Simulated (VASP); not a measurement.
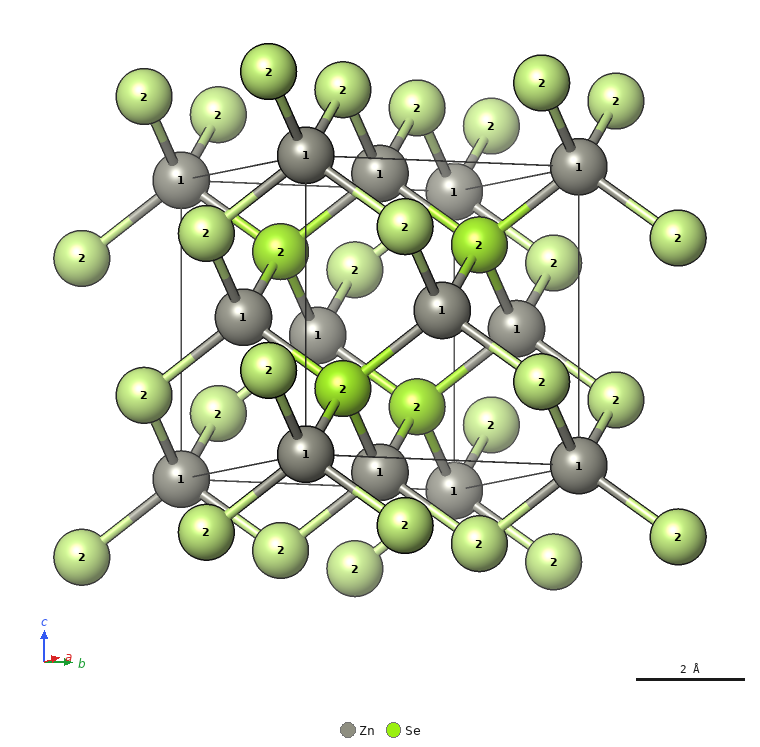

**Figure 1.** The structure (ball-and-stick view of the cell 4 times as large as that of the calculation, set on its symmetry axes, seen at an oblique angle; neighbours outside the cell are drawn fainter; atoms are numbered from 1 in the order of the input). Near neighbours in the crystal (not all of them lie inside the picture): Zn has 4 Se at 2.41 Å; Se has 4 Zn at 2.41 Å.

## Potential calculation of ZnSe

System: ZnSe (2 atoms in the cell).
Method: Kohn-Sham DFT of a periodic cell, LDA, VASP PAW LDA potentials, recommended, no spin polarisation (VASP 6.6.1).

The structure was built on a prototype by a generator; it need not be a known phase.

INCAR
```
PREC = Accurate
ENCUT = 520
EDIFF = 1E-6
ISMEAR = 0
SIGMA = 0.02
LREAL = F
LASPH = T
NELM = 60
ALGO = Normal
ISIF = 2
LWAVE = F
LCHARG = T
LVHAR = T
```

KPOINTS
```
regular mesh
0
Gamma
  8 8 8
```

POSCAR
```
ZnSe                                    
1.0
   -0.0000000000      2.7880426254      2.7880426254
    2.7880426254      0.0000000000      2.7880426254
    2.7880426254      2.7880426254      0.0000000000
  Zn              Se            
     1     1
Direct
     0.0000000000000000    0.0000000000000000    0.0000000000000000
     0.2500000000000000    0.2500000000000000    0.2500000000000000
```

Run on 1 thread of Intel Xeon @ 2.50GHz (Skylake/Cascade Lake), 64 GiB of memory available, shared host.

Launched with:
```bash
cat potpaw_LDA.64/Zn/POTCAR potpaw_LDA.64/Se/POTCAR > POTCAR
mpirun -np 1 vasp_std > vasp.out
```

OSZICAR
```
N       E                     dE             d eps       ncg     rms          rms(c)
DAV:   1     0.856904339608E+02    0.85690E+02   -0.88992E+03   754   0.159E+03
DAV:   2    -0.201080077666E+01   -0.87701E+02   -0.83980E+02   789   0.282E+02
DAV:   3    -0.762840023148E+01   -0.56176E+01   -0.55909E+01   944   0.719E+01
DAV:   4    -0.768320179340E+01   -0.54802E-01   -0.54790E-01   799   0.752E+00
DAV:   5    -0.768351451500E+01   -0.31272E-03   -0.31272E-03   914   0.539E-01    0.524E+00
DAV:   6    -0.740146561787E+01    0.28205E+00   -0.72867E-01  1031   0.314E+01    0.397E+00
DAV:   7    -0.737671798413E+01    0.24748E-01   -0.20128E-01   834   0.484E+00    0.163E+00
DAV:   8    -0.737256935913E+01    0.41486E-02   -0.34153E-03  1076   0.781E-01    0.448E-01
DAV:   9    -0.737197147313E+01    0.59789E-03   -0.93879E-04   899   0.329E-01    0.617E-02
DAV:  10    -0.737198650612E+01   -0.15033E-04   -0.10345E-04   845   0.125E-01    0.185E-02
DAV:  11    -0.737198327409E+01    0.32320E-05   -0.10343E-05  1108   0.632E-02    0.387E-03
DAV:  12    -0.737198330019E+01   -0.26098E-07   -0.24642E-06   742   0.125E-02
   1 F= -.73719833E+01 E0= -.73719833E+01  d E =-.230509E-17
```

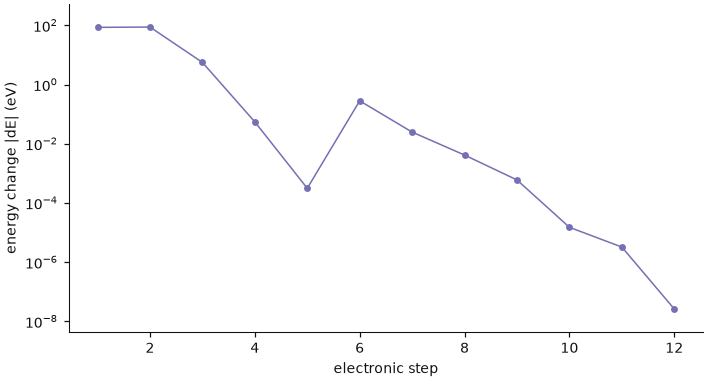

**Figure 2.** Convergence of the self-consistent field: energy change |dE| against the electronic step. It takes 12 electronic steps. The density is held fixed in the first few steps, and dE rises again when its update begins.

Parts of OUTCAR
```
PREC = Accurate
   ENCUT = 520
   EDIFF = 1E-6
   ISMEAR = 0
   LREAL = F
   LASPH = T
   NELM = 60
   ISIF = 2

 ion  position               nearest neighbor table
   1  0.000  0.000  0.000-   2 2.41   2 2.41   2 2.41   2 2.41
   2  0.250  0.250  0.250-   1 2.41   1 2.41   1 2.41   1 2.41

  LATTYP: Found a face centered cubic cell.
 ALAT       =     5.5760852508

  Lattice vectors:

 A1 = (   0.0000000000,   2.7880426254,   2.7880426254)
 A2 = (   2.7880426254,   0.0000000000,   2.7880426254)
 A3 = (   2.7880426254,   2.7880426254,   0.0000000000)

Analysis of symmetry for initial positions (statically):
=====================================================================
 Subroutine PRICEL returns:
 Original cell was already a primitive cell.

 Routine SETGRP: Setting up the symmetry group for a
 face centered cubic supercell.

 Subroutine GETGRP returns: Found 24 space group operations
 (whereof 24 operations were pure point group operations)
 out of a pool of 48 trial point group operations.

The static configuration has the point symmetry T_d .

Analysis of symmetry for dynamics (positions and initial velocities):
=====================================================================
 Subroutine PRICEL returns:
 Original cell was already a primitive cell.

 Routine SETGRP: Setting up the symmetry group for a
 face centered cubic supercell.

 Subroutine GETGRP returns: Found 24 space group operations
 (whereof 24 operations were pure point group operations)
 out of a pool of 48 trial point group operations.

The dynamic configuration has the point symmetry T_d .

 Subroutine INISYM returns: Found 24 space group operations
 (whereof 24 operations are pure point group operations),
 and found     1 'primitive' translations

----------------------------------------------------------------------------------------

                                     Primitive cell

  volume of cell :      43.3439

  direct lattice vectors                    reciprocal lattice vectors
     0.000000000  2.788042625  2.788042625    -0.179337287  0.179337287  0.179337287
     2.788042625  0.000000000  2.788042625     0.179337287 -0.179337287  0.179337287
     2.788042625  2.788042625  0.000000000     0.179337287  0.179337287 -0.179337287

  length of vectors
     3.942887693  3.942887693  3.942887693     0.310621292  0.310621292  0.310621292

  position of ions in fractional coordinates (direct lattice)
     0.000000000  0.000000000  0.000000000
     0.250000000  0.250000000  0.250000000

  ion indices of the primitive-cell ions
   primitive index   ion index
                 1           1
                 2           2

----------------------------------------------------------------------------------------

 KPOINTS: regular mesh

Automatic generation of k-mesh.
 Grid dimensions read from file:
 generate k-points for:    8    8    8

 Generating k-lattice:

  Cartesian coordinates                     Fractional coordinates (reciprocal lattice)
    -0.022417161  0.022417161  0.022417161     0.125000000  0.000000000  0.000000000
     0.022417161 -0.022417161  0.022417161     0.000000000  0.125000000  0.000000000
     0.022417161  0.022417161 -0.022417161     0.000000000  0.000000000  0.125000000

  Length of vectors
     0.038827662  0.038827662  0.038827662

  Shift w.r.t. Gamma in fractional coordinates (k-lattice)
     0.000000000  0.000000000  0.000000000

 Subroutine IBZKPT returns following result:
 ===========================================

 Found     29 irreducible k-points:

 Following reciprocal coordinates:
            Coordinates               Weight
  0.000000  0.000000  0.000000      1.000000
  0.125000  0.000000  0.000000      8.000000
  0.250000  0.000000  0.000000      8.000000
  0.375000  0.000000  0.000000      8.000000
  0.500000  0.000000  0.000000      4.000000
  0.125000  0.125000  0.000000      6.000000
  0.250000  0.125000  0.000000     24.000000
  0.375000  0.125000  0.000000     24.000000
  0.500000  0.125000  0.000000     24.000000
 -0.375000  0.125000  0.000000     24.000000
 -0.250000  0.125000  0.000000     24.000000
 -0.125000  0.125000  0.000000     12.000000
  0.250000  0.250000  0.000000      6.000000
  0.375000  0.250000  0.000000     24.000000
  0.500000  0.250000  0.000000     24.000000
 -0.375000  0.250000  0.000000     24.000000
 -0.250000  0.250000  0.000000     12.000000
  0.375000  0.375000  0.000000      6.000000
  0.500000  0.375000  0.000000     24.000000
 -0.375000  0.375000  0.000000     12.000000
  0.500000  0.500000  0.000000      3.000000
  0.375000  0.250000  0.125000     24.000000
  0.500000  0.250000  0.125000     48.000000
 -0.375000  0.250000  0.125000     24.000000
 [... further k-points ...]
   k-points           NKPTS =     29   k-points in BZ     NKDIM =     29   number of bands    NBANDS=     13
   number of dos      NEDOS =    301   number of ions     NIONS =      2
   total plane-waves  NPLWV =  27000
   dimension x,y,z NGX =    30 NGY =   30 NGZ =   30
   dimension x,y,z NGXF=    60 NGYF=   60 NGZF=   60
   ions per type =               1   1
   NGX,Y,Z   is equivalent  to a cutoff of  12.65, 12.65, 12.65 a.u.
   NGXF,Y,Z  is equivalent  to a cutoff of  25.30, 25.30, 25.30 a.u.
 SYSTEM =  unknown system
   PREC   = accura    normal or accurate (medium, high low for compatibility)
   ISTART =      0    job   : 0-new  1-cont  2-samecut
   ICHARG =      2    charge: 1-file 2-atom 10-const
   ISPIN  =      1    spin polarized calculation?
   LNONCOLLINEAR =      F non collinear calculations
   LSORBIT =      F    spin-orbit coupling
   LASPH  =      T    aspherical Exc in radial PAW
   ENCUT  =  520.0 eV  38.22 Ry    6.18 a.u.   7.33  7.33  7.33*2*pi/ulx,y,z
   NELM   =     60;   NELMIN=  2; NELMDL= -5     # of ELM steps
   EDIFF  = 0.1E-05   stopping-criterion for ELM
   LREAL  =      F    real-space projection
   EDIFFG = 0.1E-04   stopping-criterion for IOM
   NSW    =      0    number of steps for IOM
   IBRION =     -1    ionic relax: 0-MD 1-quasi-New 2-CG
   NFREE  =      0    steps in history (QN), initial steepest desc. (CG)
   ISIF   =      2    stress and relaxation
   ISYM   =      2    0-nonsym 1-usesym 2-fastsym
   POTIM  = 0.5000    time-step for ionic-motion
   TEBEG  =    0.0;   TEEND  =   0.0 temperature during run
   PSTRESS=    0.0 pullay stress
   NELECT =      18.0000    total number of electrons
   NUPDOWN=      -1.0000    fix difference up-down
   EMIN   =  10.00;   EMAX   =-10.00  energy-range for DOS
   EFERMI =   0.00;   METHOD = LEGACY
   ISMEAR =     0;   SIGMA  =   0.02  broadening in eV -4-tet -1-fermi 0-gaus
   EFERMI_NEDOS =   21; number of points for ismear=-14 and -15
   IALGO  =     38    algorithm
   IMIX   =      4    mixing-type and parameters
     AMIX     =   0.40;   BMIX     =  1.00
     AMIX_MAG =   1.60;   BMIX_MAG =  1.00
  volume/ion in A,a.u.               =      21.67       146.25
  Fermi-wavevector in a.u.,A,eV,Ry     =   1.221395  2.308103 20.297261  1.491807
  Thomas-Fermi vector in A             =   2.356579
   LORBIT       =      0    0 simple, 1 ext, 2 COOP (PROOUT), +10 PAW based schemes
   GGA     = CA    functional components
   LHFCALC =     F    Hartree Fock is set to
   AEXX    =    0.0000 exact exchange contribution
   IVDW    =     0    specifies the selected vdW correction
   LEPSILON=     F    determine dielectric tensor
   LRPA    =     F    only Hartree local field effects (RPA)
 non-spin polarized calculation
 Gauss-broadening in eV      SIGMA  =   0.02
  energy-cutoff  :      520.00
  volume of cell :       43.34
 maximum number of plane-waves:      1211
 NGX is ok and might be reduce to    30
   NGX = 15   NGY = 15   NGZ = 15

 number of electron      17.9999987 magnetization

 Free energy of the ion-electron system (eV)
  ---------------------------------------------------
  ext. energy  EPLUGINS =         0.00000000
  ---------------------------------------------------
  free energy    TOTEN  =        -7.37198330 eV

  energy without entropy =       -7.37198330  energy(sigma->0) =       -7.37198330

 E-fermi :   2.0605     XC(G=0):  -9.9172     alpha+bet : -7.7127

 val. band max:        1.9491417235   @ k =   0.0000   0.0000   0.0000
 cond. band min:       3.2192990399   @ k =   0.0000   0.0000   0.0000
 fundamental gap:      1.2701573164
 Fermi energy:         2.0604741074

 k-point     1 :       0.0000    0.0000    0.0000
  band No.  band energies     occupation
      1     -11.6656      2.00000
      2      -4.9177      2.00000
      3      -4.9177      2.00000
      4      -4.9177      2.00000
      5      -4.5135      2.00000
      6      -4.5135      2.00000
      7       1.9491      2.00000
      8       1.9491      2.00000
      9       1.9491      2.00000
     10       3.2193      0.00000
     11       7.6339      0.00000
     12       7.6339      0.00000
     13       7.6339      0.00000

 k-point     2 :       0.1250    0.0000    0.0000
  band No.  band energies     occupation
      1     -11.5545      2.00000
      2      -4.9135      2.00000
      3      -4.9003      2.00000
      4      -4.9003      2.00000
      5      -4.5152      2.00000
      6      -4.5152      2.00000
      7       0.5428      2.00000
      8       1.7805      2.00000
      9       1.7805      2.00000
     10       4.2380      0.00000
     11       7.5928      0.00000
     12       7.9062      0.00000
     13       7.9062      0.00000

 k-point     3 :       0.2500    0.0000    0.0000
  band No.  band energies     occupation
      1     -11.2645      2.00000
      2      -4.8625      2.00000
      3      -4.8623      2.00000
      4      -4.8623      2.00000
      5      -4.5138      2.00000
      6      -4.5138      2.00000
      7      -1.2923      2.00000
      8       1.4243      2.00000
      9       1.4243      2.00000
     10       4.6535      0.00000
     11       8.3013      0.00000
     12       8.3013      0.00000
     13       8.5048      0.00000

 k-point     4 :       0.3750    0.0000    0.0000
  band No.  band energies     occupation
      1     -10.9354      2.00000
      2      -4.8322      2.00000
      3      -4.8322      2.00000
      4      -4.6584      2.00000
      5      -4.5018      2.00000
      6      -4.5018      2.00000
      7      -2.8356      2.00000
      8       1.1173      2.00000
      9       1.1173      2.00000
     10       4.4979      0.00000
     11       8.3015      0.00000
     12       8.3015      0.00000
     13       9.9690      0.00000

 k-point     5 :       0.5000    0.0000    0.0000
  band No.  band energies     occupation
      1     -10.7844      2.00000
      2      -4.8227      2.00000
      3      -4.8227      2.00000
      4      -4.4931      2.00000
      5      -4.4931      2.00000
      6      -4.3356      2.00000
      7      -3.6638      2.00000
      8       1.0004      2.00000
      9       1.0004      2.00000
     10       4.4064      0.00000
     11       8.2238      0.00000
     12       8.2238      0.00000
     13      10.4266      0.00000

 [... the levels of 18 k-points are left out ...]

 k-point    24 :      -0.3750    0.2500    0.1250
  band No.  band energies     occupation
      1     -10.6374      2.00000
      2      -4.8093      2.00000
      3      -4.7650      2.00000
      4      -4.5536      2.00000
      5      -4.5064      2.00000
      6      -4.2768      2.00000
      7      -3.2883      2.00000
      8      -0.6758      2.00000
      9       0.3407      2.00000
     10       6.1896      0.00000
     11       7.3132      0.00000
     12       9.3770      0.00000
     13      10.6342      0.00000

 [... further k-points ...]

------------------------ aborting loop because EDIFF is reached ----------------------------------------

  FORCE on cell =-STRESS in cart. coord.  units (eV):
  Direction    XX          YY          ZZ          XY          YZ          ZX
  --------------------------------------------------------------------------------------
  -------------------------------------------------------------------------------------
  Total        0.0091194      0.0091194      0.0091194      0.0000000      0.0000000      0.0000000
  in kB        0.3370930      0.3370930      0.3370930      0.0000000      0.0000000      0.0000000
  external PRESSURE =       0.3370930 kB  Pullay stress =       0.0000000 kB

 VOLUME and BASIS-vectors are now :
 -----------------------------------------------------------------------------
  energy-cutoff  :      520.00
  volume of cell :       43.34
      direct lattice vectors                 reciprocal lattice vectors
     0.000000000  2.788042625  2.788042625    -0.179337287  0.179337287  0.179337287
     2.788042625  0.000000000  2.788042625     0.179337287 -0.179337287  0.179337287
     2.788042625  2.788042625  0.000000000     0.179337287  0.179337287 -0.179337287

 POSITION                                       TOTAL-FORCE (eV/Angst)
 -----------------------------------------------------------------------------------
      0.00000      0.00000      0.00000        -0.000000      0.000000      0.000000
      1.39402      1.39402      1.39402         0.000000     -0.000000     -0.000000
 -----------------------------------------------------------------------------------
    total drift:                               -0.000000     -0.000000      0.000000

  FREE ENERGIE OF THE ION-ELECTRON SYSTEM (eV)
  ---------------------------------------------------
  free  energy   TOTEN  =        -7.3719833002 eV

  energy  without entropy=       -7.3719833002  energy(sigma->0) =       -7.37198330
```

CONTCAR
```
ZnSe
   1.00000000000000
     0.0000000000000000    2.7880426254000001    2.7880426254000001
     2.7880426254000001    0.0000000000000000    2.7880426254000001
     2.7880426254000001    2.7880426254000001    0.0000000000000000
  Zn              Se
     1     1
Direct
     0.0000000000000000    0.0000000000000000    0.0000000000000000
     0.2500000000000000    0.2500000000000000    0.2500000000000000

  0.00000000E+00  0.00000000E+00  0.00000000E+00
  0.00000000E+00  0.00000000E+00  0.00000000E+00
```

Key numbers

| quantity | value |
| --- | --- |
| outcome | converged |
| space group (tolerance 0.01 Å) | F-43m (216) |
| electrons treated | 18 |
| free energy | −7.3720 eV |
| Fermi energy of the self-consistent step | 2.060 eV |
| gap on the k-point mesh | 1.27 eV |
| pressure | 0.03 GPa |
| largest force (length of the vector) | under 0.001 eV/Å |
| wall time | 14 s |
| peak memory | 0.15 GiB |
